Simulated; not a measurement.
## Ta(110) / 5.0 Å vacuum / Ta(110): how fine must the k-mesh be?

A convergence test of the meshes for Ta(110) / 5.0 Å vacuum / Ta(110).

Method: plane-wave DFT, PBE, PAW files; density and current solved under bias between two reservoirs (Landauer), atoms on ideal sites.

### 1. Set-up

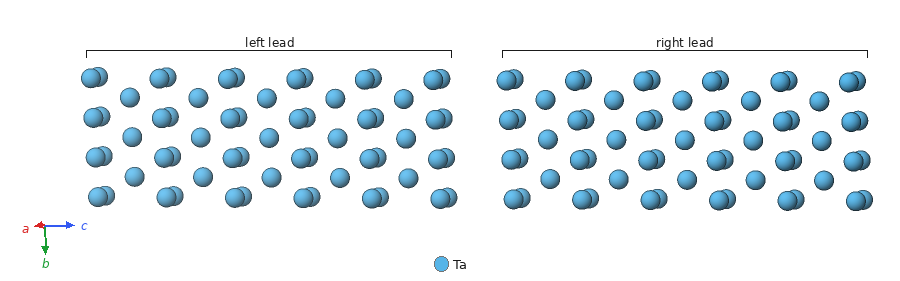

The cell as given, from the side, with the c axis across the page (tantalum blue). 1×3×1 cells are drawn. Some periodic images of atoms are drawn too.

The cell holds 22 atoms: 22 Ta. Its edges and angles: a = 2.860 Å, b = 2.860 Å, c = 65.705 Å, α = 90.0°, β = 90.0°, γ = 109.5°. It derives from Ta. Regions: left lead, 11 atoms (11 Ta); right lead, 11 atoms (11 Ta). Vacuum lies along c.

### 2. Transmission mesh of span 12 Å

This rung takes 4×4 points for the density and 6×6 for the transmission; the ladder names a rung by the width, 12 Å, that the transmission's count times the spacing of lattice rows has to reach. The coarsest rung comes first, to see how wrong a quick look can be.

Contents of input.yaml:

```yaml
crystal:
  lattice:
    - [1.65128, -2.3352625713, 0.0]
    - [1.65128, 2.3352625713, 0.0]
    - [0.0, 0.0, 65.7052514255]
  atoms:
    - { symbol: Ta, position: [0.0, 0.0, 0.1065363856] }
    - { symbol: Ta, position: [0.5, 0.5, 0.1420778761] }
    - { symbol: Ta, position: [0.0, 0.0, 0.1776193666] }
    - { symbol: Ta, position: [0.5, 0.5, 0.2131608572] }
    - { symbol: Ta, position: [0.0, 0.0, 0.2487023477] }
    - { symbol: Ta, position: [0.5, 0.5, 0.2842438382] }
    - { symbol: Ta, position: [0.0, 0.0, 0.3197853287] }
    - { symbol: Ta, position: [0.5, 0.5, 0.3553268193] }
    - { symbol: Ta, position: [0.0, 0.0, 0.3908683098] }
    - { symbol: Ta, position: [0.5, 0.5, 0.4264098003] }
    - { symbol: Ta, position: [0.0, 0.0, 0.4619512909] }
    - { symbol: Ta, position: [0.0, 0.0, 0.5380487091] }
    - { symbol: Ta, position: [0.5, 0.5, 0.5735901997] }
    - { symbol: Ta, position: [0.0, 0.0, 0.6091316902] }
    - { symbol: Ta, position: [0.5, 0.5, 0.6446731807] }
    - { symbol: Ta, position: [0.0, 0.0, 0.6802146713] }
    - { symbol: Ta, position: [0.5, 0.5, 0.7157561618] }
    - { symbol: Ta, position: [0.0, 0.0, 0.7512976523] }
    - { symbol: Ta, position: [0.5, 0.5, 0.7868391428] }
    - { symbol: Ta, position: [0.0, 0.0, 0.8223806334] }
    - { symbol: Ta, position: [0.5, 0.5, 0.8579221239] }
    - { symbol: Ta, position: [0.0, 0.0, 0.8934636144] }
kpoints:
  mp_grid: { grid: [4, 4, 1] }
hamiltonian:
  xc: pbe
scf:
  occupations: { method: fermi_dirac, width: 0.1 }
  max_iter: 80
output:
  current_voltage:
    leads: [[4, 6], [15, 17]]
    bias: [0.5]
    kmesh: [6, 6]
    de: 0.036
    electrode_ends: [10, 11]
  write_potential: true
  write_density: true
  volumetric_format: npy
```

Launch:

```bash
$ dft run input.yaml --threads 4 --pin off --max-ram 15360MiB --backend cpu --events-out ev --progress --plain --runs-dir out
```

Numbers of over 12 decimals in the logs are rounded to 6 here.

The program printed:

```text
Engine: dft, x86_64-unknown-linux-gnu
Pseudopotentials: kind: paw
Pseudopotential: Ta, paw, valence charge 13, recommended cutoff 420 eV (normal), Ta.paw
Functional definition: PBE
  parameter kappa = 0.804
  parameter beta = 0.066725
  exchange = pbe_x(kappa = kappa, mu = beta*pi^2/3)
  correlation = pbe_c(beta = beta)
Crystal: 22 atoms, lattice volume = 506.742 Å³
Basis set: ecut = 420 eV, 9953 PW (Γ)
Bands: 172, of which v1, the nominal top of the filled ones, is band 143 counted from 1 (142 counted from 0)
Symmetry: 8 space group operations
Space group: Cmmm (ITA 65), of the structure as read, at distance tolerance 8.0e-5 Å
k-points: 7 of 16
Non-local potential: Ta, projectors of the file, l = 0: 3, l = 1: 2, l = 2: 2, l = 3: 1
PAW form: soft (Blöchl's): semilocal exchange-correlation on the pseudo side does not see the compensation charge
PAW one-centre angular grid: Ta, 590 points (default); XC on 64 Gauss nodes
Initial density: superposition of atomic densities (neutral atoms: chi_scale 0, normalization atom), corrected by the library's trained network
Initial wavefunctions: pseudopotential atomic-orbital guess
Functional: x = pbe(κ = 0.804, μ = 0.219515), c = pbe(β = 0.066725)
SCF iter   1: F=—  HF=-218506.611657 eV  |F-HF|=—  |Δ(HF+E_count)|=         —  Δρ=1.50e-2  dr2=1.21e2  ethr=1.77e-3  ⟨swp⟩=10.1  Hψ=6169  notcnv=0  defer=3
preconditioner: auto → LDOS  [metal: Δε(μ)=0.035 eV  Ē_g=4.062 eV  σ=0.100 eV  W_gap=0.09  n_scr=118 (ndim 8)  ℏωp=17.3 eV  f_vac=0.177  D(μ)=17.00/eV (n_scr^D=118)  β→1.0]
SCF iter   2: F=—  HF=-218505.915818 eV  |F-HF|=—  |Δ(HF+E_count)|=   6.96e-1  Δρ=6.28e-3  dr2=1.79e1  ethr=1.77e-3  ⟨swp⟩=4.0  Hψ=1565  notcnv=0  defer=16
SCF iter   3: F=—  HF=-218505.838454 eV  |F-HF|=—  |Δ(HF+E_count)|=   7.74e-2  Δρ=1.52e-3  dr2=6.08e-1  ethr=1.77e-3  ⟨swp⟩=1.3  Hψ=1209  notcnv=0  defer=16
SCF iter   4: F=—  HF=-218505.835462 eV  |F-HF|=—  |Δ(HF+E_count)|=   2.99e-3  Δρ=2.93e-4  dr2=1.14e-2  ethr=2.12e-4  ⟨swp⟩=1.1  Hψ=1203  notcnv=0  defer=19
SCF iter   5: F=—  HF=-218505.835005 eV  |F-HF|=—  |Δ(HF+E_count)|=   4.57e-4  Δρ=8.81e-5  dr2=1.85e-3  ethr=3.98e-6  ⟨swp⟩=2.0  Hψ=1468  notcnv=0  defer=19
SCF iter   6: F=—  HF=-218505.835011 eV  |F-HF|=—  |Δ(HF+E_count)|=   5.31e-6  Δρ=2.51e-5  dr2=1.02e-4  ethr=6.48e-7  ⟨swp⟩=1.9  Hψ=1309  notcnv=0  defer=19
SCF iter   7: F=—  HF=-218505.835028 eV  |F-HF|=—  |Δ(HF+E_count)|=   1.72e-5  Δρ=7.96e-6  dr2=2.16e-6  ethr=3.56e-8  ⟨swp⟩=2.3  Hψ=1430  notcnv=0  defer=19
SCF iter   8: F=—  HF=-218505.834525 eV  |F-HF|=—  |Δ(HF+E_count)|=   5.03e-4  Δρ=2.74e-6  dr2=6.58e-7  ethr=7.57e-10  ⟨swp⟩=2.7  Hψ=1710  notcnv=0  defer=19
SCF iter   9: F=-218505.834525 eV  HF=-218505.834525 eV  |F-HF|=8.38e-9  |Δ(HF+E_count)|=   1.51e-8  Δρ=6.65e-7  dr2=1.06e-8  ethr=3.50e-11  ⟨swp⟩=15.6  Hψ=4108  notcnv=0
SCF 1 converged in 9 iterations: F = -218505.834525 eV  dr2 = 1.06e-8
  greatest PAW one-centre occupation: 0.999 electrons in one spin orbital (limit 2), on the Ta atom at site 18 (counted from 0), in its partial waves of l = 0
bias +0 V, iteration  1: dr2 4.15e-1 eV, mean Fermi level 13.6594 eV
bias +0 V, iteration  2: dr2 5.12e-3 eV, mean Fermi level 13.6590 eV
bias +0 V, iteration  3: dr2 3.37e-4 eV, mean Fermi level 13.6592 eV
bias +0 V, iteration  4: dr2 1.75e-5 eV, mean Fermi level 13.6596 eV
bias +0 V, iteration  5: dr2 1.26e-6 eV, mean Fermi level 13.6597 eV
bias +0 V, iteration  6: dr2 1.06e-7 eV, mean Fermi level 13.6597 eV
bias +0 V, iteration  7: dr2 1.24e-8 eV, mean Fermi level 13.6597 eV
bias +0.5 V, iteration  1: dr2 5.81e2 eV, mean Fermi level 13.7027 eV
bias +0.5 V, iteration  2: dr2 5.10e1 eV, mean Fermi level 13.6624 eV
bias +0.5 V, iteration  3: dr2 1.12e1 eV, mean Fermi level 13.6615 eV
bias +0.5 V, iteration  4: dr2 1.02e-1 eV, mean Fermi level 13.6598 eV
bias +0.5 V, iteration  5: dr2 2.42e-2 eV, mean Fermi level 13.6594 eV
bias +0.5 V, iteration  6: dr2 4.65e-3 eV, mean Fermi level 13.6593 eV
bias +0.5 V, iteration  7: dr2 1.35e-3 eV, mean Fermi level 13.6593 eV
bias +0.5 V, iteration  8: dr2 1.10e-4 eV, mean Fermi level 13.6593 eV
bias +0.5 V, iteration  9: dr2 2.29e-5 eV, mean Fermi level 13.6593 eV
bias +0.5 V, iteration 10: dr2 4.49e-6 eV, mean Fermi level 13.6593 eV
bias +0.5 V, iteration 11: dr2 9.82e-7 eV, mean Fermi level 13.6593 eV
bias +0.5 V, iteration 12: dr2 2.35e-7 eV, mean Fermi level 13.6593 eV
bias +0.5 V, iteration 13: dr2 1.73e-8 eV, mean Fermi level 13.6593 eV
transmission: 57 of 533 steps passed
transmission: 107 of 533 steps passed
[...]
transmission: 533 of 533 steps passed
WARN: The output density's exchange-correlation potential varies sharply where the density is thin. Do not read a vacuum level from v_tot or v_xc, or from such a field of the output density. On a cell that repeats whose density bears no net charge and no dipole along the vacuum's axis use v_es (v_loc + v_h of the components); under efield.dipole_correction with no amplitude use v_es + v_field, which holds any externa [...]
SCF converged after 9 iterations
Free energy (F): -218505.834525 eV
Harris-Foulkes:  -218505.834525 eV  (|F-HF|=8.38e-9)
Internal energy: -218504.976753 eV  (E = F + TS)
E sigma→0 (E₀):  -218505.405639 eV
Entropy (-TS):   -0.857773 eV (-38.990 meV/atom)
Fermi energy:    13.651441 eV
--- Per-component energies (eV) ---
  E_band       = -3715.232670
  E_kinetic    = 8041.467888
  E_local      = -287144.900350  (includes V_loc(G=0)·N_el)
  E_nonlocal   = 325.737772
  E_hartree    = 141013.623600
  E_xc         = -4799.706973
  E_vxc        = -4480.419200  (∫ρ·V_xc dr)
  E_paw        = -184725.259488  (= ΣΔE_a)
  E_vpaw       = -2484.360696  (= ΣTr[D̂ρ^β])
  E_aug_tail   = 0.003431  (compensation charges beyond the density's cutoff)
  E_ewald      = 108784.057368
  E_smearing   = -0.857773  (= −TS)
  E_closure    = 0.000000  (closes the sum)
  Σ components = -218505.834525   (vs F -218505.834525, Δ=0.00e0)
--- Band table (eV; the first three rows and the last of 7) ---
  k-point 0: bands = [... 139 lower, 14.0256, 14.1393, 14.1412, 14.1695, 14.1696, 14.2104, 14.2978, 14.3012, ... 25 higher]
  k-point 1: bands = [... 139 lower, 13.2251, 13.2289, 13.2665, 13.2754, 13.2953, 13.2957, 13.3853, 13.4370, ... 25 higher]
  k-point 2: bands = [... 139 lower, 13.6419, 13.8414, 13.8628, 14.1386, 14.1974, 14.4462, 14.4673, 14.6631, ... 25 higher]
  k-point 6: bands = [... 139 lower, 14.7941, 14.8119, 14.8173, 15.3280, 15.3773, 15.3919, 15.4252, 15.6289, ... 25 higher]
--- Current–voltage curve ---
  leads      : [4, 6] from 7.00 to 30.35 and [15, 17] from 35.35 to 58.71 Å, reservoirs outside 21.86 and 43.84
  electrodes : end at 30.35 and 35.35 Å
  density    : 271 bands, filled at a thermal energy of 1.000e-1 eV; current at 300 K
  bias (V)   current (A)   every other point   every other energy   edges, levels   drop (V)   electrons moved   misfit (meV)   iterations
        +0      0.0000e0            0.0000e0             0.0000e0        0.0000e0     +0.000            0.00e0          115.7   7
      +0.5     9.3515e-6           5.2338e-6            9.3358e-6       1.5871e-7     +0.466           6.26e-3          122.1   13
  At 0 V the conductance is 3.8753e-5 S, 5.0248e14 S/m².
```

Elapsed: 100 s, on 4 threads of Intel Xeon 6975P-C (Granite Rapids), shared host; peak memory 3.7 GiB; 5.8 min of CPU time.

In the SCF lines HF is the Harris–Foulkes energy and dr2 the Hartree energy of the density residual, in eV; the loop may stop once dr2 is under the threshold and the program's other checks hold. Hψ counts applications of the Hamiltonian.

The run finished; it serves as a test, and its numbers are not taken as the result.

### 3. Transmission mesh of span 25 Å

This rung takes 7×7 points for the density and 10×10 for the transmission; the ladder names a rung by the width, 25 Å, that the transmission's count times the spacing of lattice rows has to reach.

Edit input.yaml of step 2 so:

```diff
@@ -29,3 +29,3 @@
 kpoints:
-  mp_grid: { grid: [4, 4, 1] }
+  mp_grid: { grid: [7, 7, 1] }
 hamiltonian:
@@ -39,3 +39,3 @@
     bias: [0.5]
-    kmesh: [6, 6]
+    kmesh: [10, 10]
     de: 0.036
```

The program printed:

```text
[...]
Crystal: 22 atoms, lattice volume = 506.742 Å³
Basis set: ecut = 420 eV, 9953 PW (Γ)
Bands: 172, of which v1, the nominal top of the filled ones, is band 143 counted from 1 (142 counted from 0)
Symmetry: 8 space group operations
[...]
k-points: 16 of 49
[...]
SCF iter   1: F=—  HF=-218506.471513 eV  |F-HF|=—  |Δ(HF+E_count)|=         —  Δρ=1.58e-2  dr2=1.44e2  ethr=1.77e-3  ⟨swp⟩=8.1  Hψ=12711  notcnv=0  defer=23
[...]
SCF iter   8: F=-218505.684933 eV  HF=-218505.684933 eV  |F-HF|=8.85e-9  |Δ(HF+E_count)|=   2.67e-8  Δρ=1.72e-6  dr2=3.40e-8  ethr=3.50e-11  ⟨swp⟩=14.9  Hψ=9404  notcnv=0
SCF 1 converged in 8 iterations: F = -218505.684933 eV  dr2 = 3.40e-8
[...]
bias +0 V, iteration  1: dr2 2.91e-1 eV, mean Fermi level 13.6526 eV
bias +0 V, iteration  2: dr2 9.29e-4 eV, mean Fermi level 13.6531 eV
bias +0 V, iteration  3: dr2 2.14e-4 eV, mean Fermi level 13.6532 eV
bias +0 V, iteration  4: dr2 9.57e-6 eV, mean Fermi level 13.6534 eV
bias +0 V, iteration  5: dr2 5.74e-7 eV, mean Fermi level 13.6535 eV
bias +0 V, iteration  6: dr2 5.64e-8 eV, mean Fermi level 13.6536 eV
bias +0.5 V, iteration  1: dr2 7.11e2 eV, mean Fermi level 13.6894 eV
bias +0.5 V, iteration  2: dr2 5.61e1 eV, mean Fermi level 13.6564 eV
bias +0.5 V, iteration  3: dr2 1.83e0 eV, mean Fermi level 13.6533 eV
bias +0.5 V, iteration  4: dr2 3.82e-2 eV, mean Fermi level 13.6519 eV
bias +0.5 V, iteration  5: dr2 7.27e-4 eV, mean Fermi level 13.6519 eV
bias +0.5 V, iteration  6: dr2 8.42e-5 eV, mean Fermi level 13.6517 eV
bias +0.5 V, iteration  7: dr2 3.41e-5 eV, mean Fermi level 13.6517 eV
bias +0.5 V, iteration  8: dr2 5.94e-6 eV, mean Fermi level 13.6517 eV
bias +0.5 V, iteration  9: dr2 4.49e-7 eV, mean Fermi level 13.6517 eV
bias +0.5 V, iteration 10: dr2 1.71e-8 eV, mean Fermi level 13.6517 eV
transmission: 139 of 1271 steps passed
transmission: 262 of 1271 steps passed
[...]
transmission: 1271 of 1271 steps passed
[...]
SCF converged after 8 iterations
Free energy (F): -218505.684933 eV
[...]
Internal energy: -218504.804842 eV  (E = F + TS)
E sigma→0 (E₀):  -218505.244888 eV
Entropy (-TS):   -0.880091 eV (-40.004 meV/atom)
Fermi energy:    13.646214 eV
[...]
--- Band table (eV; the first three rows and the last of 16) ---
  k-point 0: bands = [... 139 lower, 14.0466, 14.1765, 14.1775, 14.1978, 14.1979, 14.2315, 14.3229, 14.3268, ... 25 higher]
  k-point 1: bands = [... 139 lower, 13.6881, 13.6885, 13.8007, 13.8665, 13.8775, 13.9291, 13.9344, 13.9464, ... 25 higher]
  k-point 2: bands = [... 139 lower, 13.2348, 13.2497, 13.2687, 13.2843, 13.3072, 13.3168, 13.3487, 13.3793, ... 25 higher]
  k-point 15: bands = [... 139 lower, 14.3861, 14.8871, 14.8925, 14.9067, 15.1038, 15.1080, 15.2521, 15.5992, ... 25 higher]
--- Current–voltage curve ---
[...]
electrodes : end at 30.35 and 35.35 Å
  density    : 270 bands, filled at a thermal energy of 1.000e-1 eV; current at 300 K
[...]
At 0 V the conductance is 1.9407e-5 S, 2.5163e14 S/m².
```

Wall time 3.3 min (4 threads); peak memory 4.6 GiB; 12 min of CPU time.

The run finished; it serves as a test, and its numbers are not taken as the result.

### 4. Transmission mesh of span 50 Å

This rung takes 7×7 points for the density and 20×20 for the transmission; the ladder names a rung by the width, 50 Å, that the transmission's count times the spacing of lattice rows has to reach.

Edit input.yaml of step 3 so:

```diff
@@ -39,3 +39,3 @@
     bias: [0.5]
-    kmesh: [10, 10]
+    kmesh: [20, 20]
     de: 0.036
```

The program printed:

```text
[...]
Crystal: 22 atoms, lattice volume = 506.742 Å³
Basis set: ecut = 420 eV, 9953 PW (Γ)
Bands: 172, of which v1, the nominal top of the filled ones, is band 143 counted from 1 (142 counted from 0)
Symmetry: 8 space group operations
[...]
k-points: 16 of 49
[...]
SCF iter   1: F=—  HF=-218506.471513 eV  |F-HF|=—  |Δ(HF+E_count)|=         —  Δρ=1.58e-2  dr2=1.44e2  ethr=1.77e-3  ⟨swp⟩=8.1  Hψ=12711  notcnv=0  defer=23
[...]
SCF iter   8: F=-218505.684933 eV  HF=-218505.684933 eV  |F-HF|=8.85e-9  |Δ(HF+E_count)|=   2.67e-8  Δρ=1.72e-6  dr2=3.40e-8  ethr=3.50e-11  ⟨swp⟩=14.9  Hψ=9404  notcnv=0
SCF 1 converged in 8 iterations: F = -218505.684933 eV  dr2 = 3.40e-8
[...]
bias +0 V, iteration  1: dr2 2.91e-1 eV, mean Fermi level 13.6526 eV
bias +0 V, iteration  2: dr2 9.29e-4 eV, mean Fermi level 13.6531 eV
bias +0 V, iteration  3: dr2 2.14e-4 eV, mean Fermi level 13.6532 eV
bias +0 V, iteration  4: dr2 9.57e-6 eV, mean Fermi level 13.6534 eV
bias +0 V, iteration  5: dr2 5.74e-7 eV, mean Fermi level 13.6535 eV
bias +0 V, iteration  6: dr2 5.64e-8 eV, mean Fermi level 13.6536 eV
bias +0.5 V, iteration  1: dr2 7.11e2 eV, mean Fermi level 13.6894 eV
bias +0.5 V, iteration  2: dr2 5.61e1 eV, mean Fermi level 13.6564 eV
bias +0.5 V, iteration  3: dr2 1.83e0 eV, mean Fermi level 13.6533 eV
bias +0.5 V, iteration  4: dr2 3.82e-2 eV, mean Fermi level 13.6519 eV
bias +0.5 V, iteration  5: dr2 7.27e-4 eV, mean Fermi level 13.6519 eV
bias +0.5 V, iteration  6: dr2 8.42e-5 eV, mean Fermi level 13.6517 eV
bias +0.5 V, iteration  7: dr2 3.41e-5 eV, mean Fermi level 13.6517 eV
bias +0.5 V, iteration  8: dr2 5.94e-6 eV, mean Fermi level 13.6517 eV
bias +0.5 V, iteration  9: dr2 4.49e-7 eV, mean Fermi level 13.6517 eV
bias +0.5 V, iteration 10: dr2 1.71e-8 eV, mean Fermi level 13.6517 eV
transmission: 467 of 4551 steps passed
transmission: 918 of 4551 steps passed
[...]
transmission: 4551 of 4551 steps passed
[...]
SCF converged after 8 iterations
Free energy (F): -218505.684933 eV
[...]
Internal energy: -218504.804842 eV  (E = F + TS)
E sigma→0 (E₀):  -218505.244888 eV
Entropy (-TS):   -0.880091 eV (-40.004 meV/atom)
Fermi energy:    13.646214 eV
[...]
--- Band table (eV; the first three rows and the last of 16) ---
  k-point 0: bands = [... 139 lower, 14.0466, 14.1765, 14.1775, 14.1978, 14.1979, 14.2315, 14.3229, 14.3268, ... 25 higher]
  k-point 1: bands = [... 139 lower, 13.6881, 13.6885, 13.8007, 13.8665, 13.8775, 13.9291, 13.9344, 13.9464, ... 25 higher]
  k-point 2: bands = [... 139 lower, 13.2348, 13.2497, 13.2687, 13.2843, 13.3072, 13.3168, 13.3487, 13.3793, ... 25 higher]
  k-point 15: bands = [... 139 lower, 14.3861, 14.8871, 14.8925, 14.9067, 15.1038, 15.1080, 15.2521, 15.5992, ... 25 higher]
--- Current–voltage curve ---
[...]
electrodes : end at 30.35 and 35.35 Å
  density    : 270 bands, filled at a thermal energy of 1.000e-1 eV; current at 300 K
[...]
At 0 V the conductance is 2.2568e-5 S, 2.9262e14 S/m².
```

Elapsed: 6.5 min, on 4 threads; peak memory 4.6 GiB.

Numbers from this step:

```
free energy                               : -218505.6849 eV
energy at zero smearing                   : -218505.2449 eV
Fermi energy                              : 13.65 eV
conductance at 0 V                        : 2.93e14 S/m²
conductance at 0 V per cell               : 0.2913 G₀
current at 0.5 V                          : 7.87e-6 A
voltage drop at 0.5 V                     : 0.4235 V
cell area                                 : 7.712 Å²
I/V at the lowest positive bias, per cell : 0.2031 G₀
```

Cell area 7.712 Å². Table of current through one cell, I by bias:

| bias (V) | current through one cell, I (μA) |
| --- | --- |
| 0.000 | 0 |
| 0.500 | 7.87 |

Curves for up to five of the biases; the window between the two Fermi levels is ±V/2. The transmission per spin, zone mean by energy, zero at the mean Fermi level; read off at these points:

| energy (eV) | 0 V | 0.5 V |
| --- | --- | --- |
| -0.540 | - | 0.192 |
| -0.468 | - | 0.206 |
| -0.360 | - | 0.231 |
| -0.288 | 0.337 | 0.226 |
| -0.252 | 0.358 | 0.201 |
| -0.216 | 0.348 | 0.183 |
| -0.180 | 0.357 | 0.179 |
| -0.108 | 0.339 | 0.210 |
| -0.036 | 0.297 | 0.219 |
| 0.000 | 0.286 | 0.233 |
| 0.036 | 0.284 | 0.229 |
| 0.108 | 0.297 | 0.206 |
| 0.216 | 0.283 | 0.193 |
| 0.288 | 0.268 | 0.147 |
| 0.360 | - | 0.123 |
| 0.468 | - | 0.104 |
| 0.540 | - | 0.104 |

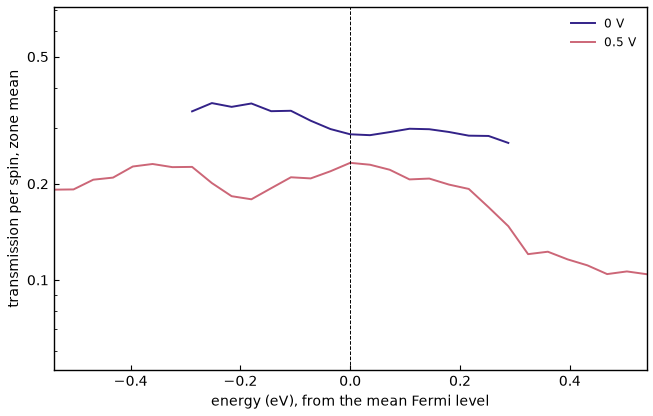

Transmission per spin, zone mean, plotted against energy.

Table of open channels of the leads at 0 V, zone mean by energy, zero at the Fermi level:

| energy (eV) | channels left | channels right |
| --- | --- | --- |
| -0.288 | 2.06 | 2.06 |
| -0.252 | 2.07 | 2.07 |
| -0.216 | 2.05 | 2.05 |
| -0.180 | 2.00 | 2.00 |
| -0.144 | 1.97 | 1.97 |
| -0.108 | 1.95 | 1.95 |
| -0.072 | 1.90 | 1.90 |
| -0.036 | 1.83 | 1.83 |
| 0.000 | 1.72 | 1.72 |
| 0.036 | 1.64 | 1.64 |
| 0.072 | 1.60 | 1.60 |
| 0.108 | 1.59 | 1.59 |
| 0.144 | 1.53 | 1.53 |
| 0.180 | 1.55 | 1.55 |
| 0.216 | 1.54 | 1.54 |
| 0.252 | 1.54 | 1.54 |
| 0.288 | 1.46 | 1.46 |

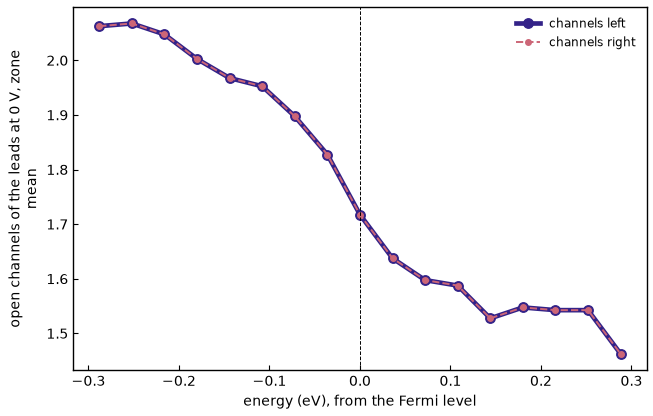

Open channels of the leads at 0 V, zone mean, plotted against energy.

Table of Hartree potential energy less that at 0 V, planar mean, 0.5 V by z:

```
z (Å)  Hartree potential energy less that at 0 V, planar mean, 0.5 V (eV)
    0                                                            -0.00211
    5                                                               0.241
   10                                                               0.249
   15                                                               0.239
   20                                                               0.210
   25                                                               0.205
   30                                                               0.198
   35                                                              -0.151
   40                                                              -0.228
   45                                                              -0.225
   50                                                              -0.242
   55                                                              -0.252
   60                                                              -0.256
   65                                                             -0.0386
```

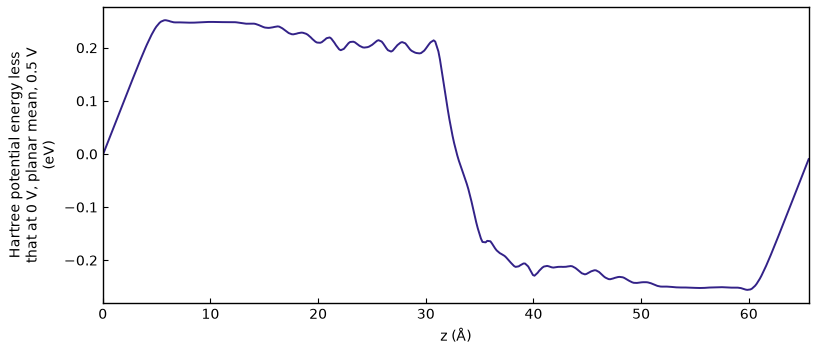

Hartree potential energy less that at 0 V, planar mean, 0.5 V against z.

The biased cycles converged, and the potential of a lead differs from one period to the next by at most 66 meV, more than the few hundredths of an eV wanted.

[end of part 1 of 2]

[Logs are printed without paths, hosts, clocks, repeated set-up lines and the standing remarks that a program may print on its own settings, such as how far it seeks lower states.]

[Hosts, paths, dates, database ids (printed as entryN), source tags and the programs' standing remarks are cut or masked in the printed files.]
